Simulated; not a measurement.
A series of calculations on SnSiH5OCl3

Part 1: Relaxation

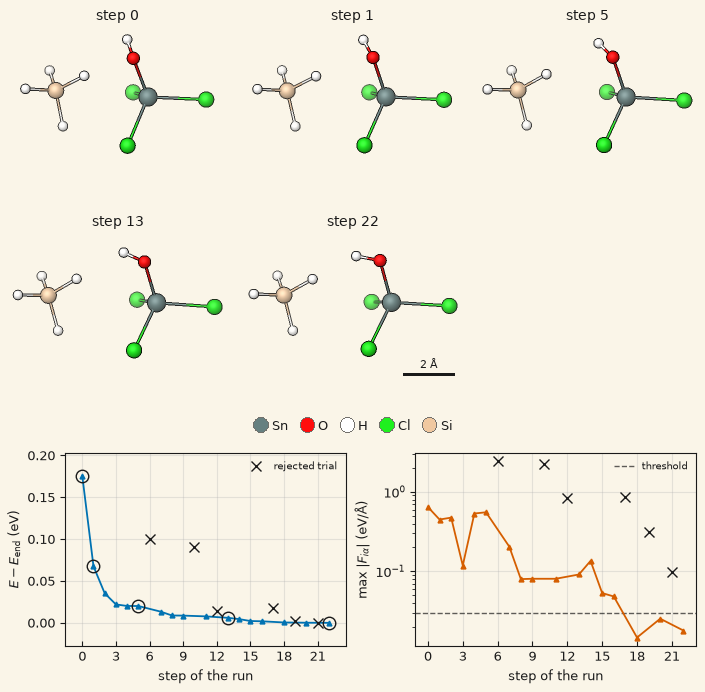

Frames of a relaxation of SnSiH5OCl3, marked on the history of the run. Style: ball-and-stick. Shown at a tilt.

The run was meant to prepare an end point of a later path (reaction) calculation, from a guessed geometry; whether the relaxed structure still is that end point isn't judged here.

All numbers below come from RKS PBE0/def2-SVP. (no spin polarisation; force threshold 0.03 eV/Å; at most 50 steps)

Question: Describe the path.

Answer: The largest move after the best rigid fit is that of an H atom, 0.61 Å. Largest moves by element: H 0.61 Å, O 0.51 Å, Sn 0.34 Å, Cl 0.33 Å, Si 0.29 Å. Among the contacts that change: H–Si 1.474 → 1.499 Å, Cl–Sn 2.322 → 2.312 Å, H–Si 1.495 → 1.490 Å, O–Sn 1.961 → 1.956 Å. Bond angles that change, for instance: Cl–Sn–Cl 112.4° → 108.0°, Cl–Sn–Cl 106.1° → 109.9°, O–Sn–Cl 109.1° → 111.7°. Among other motions, groups turn about O–Sn by about 70°. The energy falls by 0.175 eV in 16 accepted moves (22 points after the start). Largest force component: 0.64 eV/Å at the start, 0.018 eV/Å at the end. The line search rejected the trial steps at points 6, 10, 12, 17, 19, 21 of the run, counted from 0. The forces were under the threshold at step 18 (counted from 0), but the run went on from there. From step 0 to 1: the O atom moves most (0.19 Å), energy −0.108 eV. From step 1 to 5: an H atom moves most (0.22 Å), energy −0.047 eV. From step 5 to 13: an H atom moves most (0.27 Å), energy −0.014 eV. From step 13 to 22: an H atom moves most (0.27 Å), energy −0.006 eV.

Limits of the set-up: the start holds two separate molecules, 2.2 Å apart at their closest, whose relative position is a soft coordinate and is computed without a dispersion correction.

Part 2: Relaxation

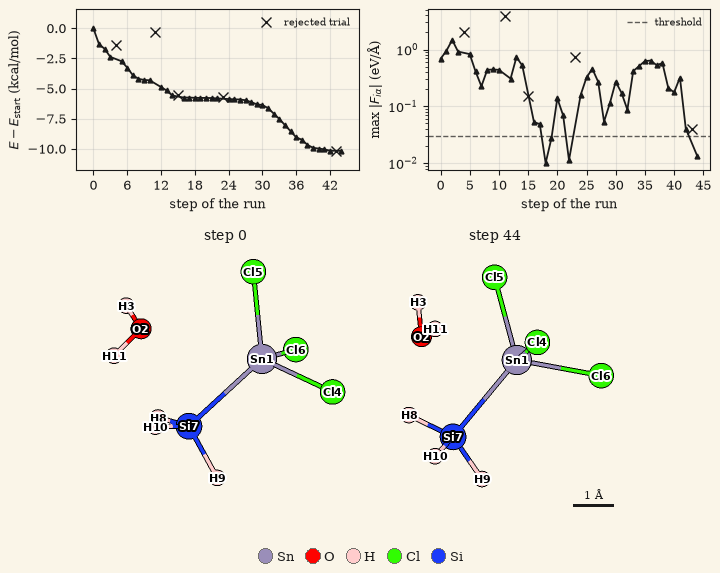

First and last geometry of a relaxation of SnSiH5OCl3, with the history of the run. The picture is a ball-and-stick view, seen face on.

The run was meant to prepare an end point of a later path (reaction) calculation, from a guessed geometry; whether the relaxed structure still is that end point isn't judged here.

Level of theory: RKS PBE0/def2-SVP. Set-up: no spin polarisation; force threshold 0.03 eV/Å; at most 50 steps.

Did the run converge, and what did it change?

It converged. Over 39 accepted moves (44 points after the start) the energy falls by 10.2 kcal/mol. The largest force component goes from 0.68 to 0.013 eV/Å. The line search rejected the trial steps at points 4, 11, 15, 23, 43 of the run, counted from 0. The forces were under the threshold at step 18 (counted from 0), but the run went on from there. Cl4 moves most after the best rigid fit: 2.17 Å. Largest moves by element: Cl 2.17 Å, H 1.97 Å, O 0.69 Å, Si 0.61 Å, Sn 0.44 Å. Near-neighbour distances that change, for instance: Sn1–O2 3.160 → 2.713 Å, Sn1–Si7 2.515 → 2.562 Å, Sn1–Cl5 2.340 → 2.368 Å, O2–H11 0.981 → 0.968 Å. Among the angles between lasting bonds that change: Cl5–Sn1–Si7 126.1° → 116.8°, Cl6–Sn1–Si7 105.9° → 112.0°, Cl4–Sn1–Si7 110.6° → 116.5°. Among other motions, groups turn about Sn1–Si7 by about 80°. The run took 2.3 min on 4 threads of Arm Neoverse V2, with other jobs on the host, peak memory 0.43 GiB.

Part 3: Path

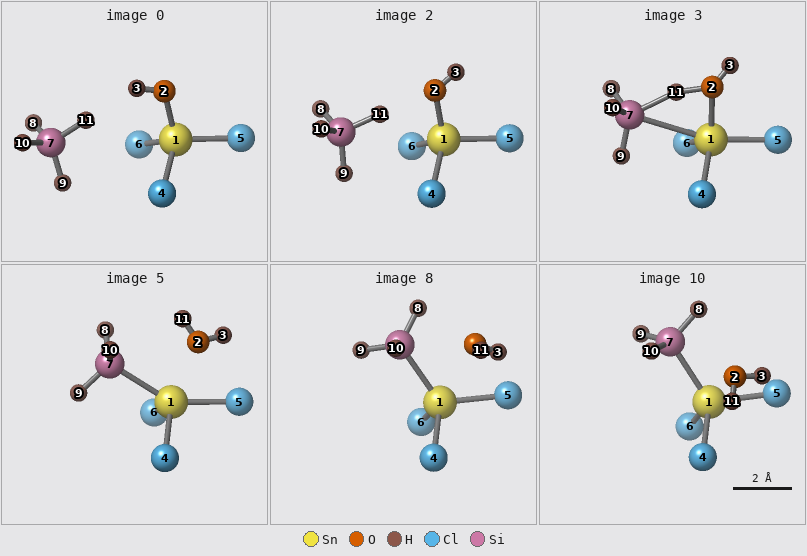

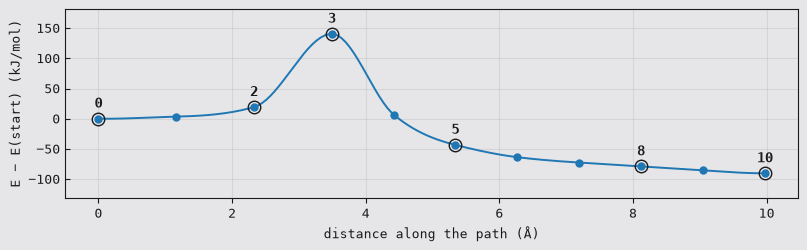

A search for the minimum-energy path of SnSiH₅OCl₃ by the nudged elastic band. Images are numbered from 0 (start) to 10 (end). Style: ball-and-stick. Shown at a tilt.

Method: RKS PBE0/def2-SVP. Run with 9 movable images; climbing image; force threshold 0.05 eV/Å; iteration limit 51; starting path through a guess of the saddle point.

Read off the barrier and say what moves.

Answer. Breaking: Si7–H11 (1.50 → 1.81 at the top → 3.68 Å), Sn1–O2 (1.96 → 2.09 at the top → 2.71 Å). Forming: O2–H11 (2.88 → 1.27 at the top → 0.97 Å), Sn1–Si7 (4.33 → 2.99 at the top → 2.56 Å). The energy climbs by 140.5 kJ/mol to image 3 and then falls by 231.0 kJ/mol, so the end point sits at −90.5 kJ/mol. The band is converged. At the top, the vibrational analysis gives one imaginary mode (1394i cm⁻¹), as a transition state must have.

Cost: 11 min on 4 threads of Arm Neoverse V2 (shared host), peak memory 0.5 GiB.
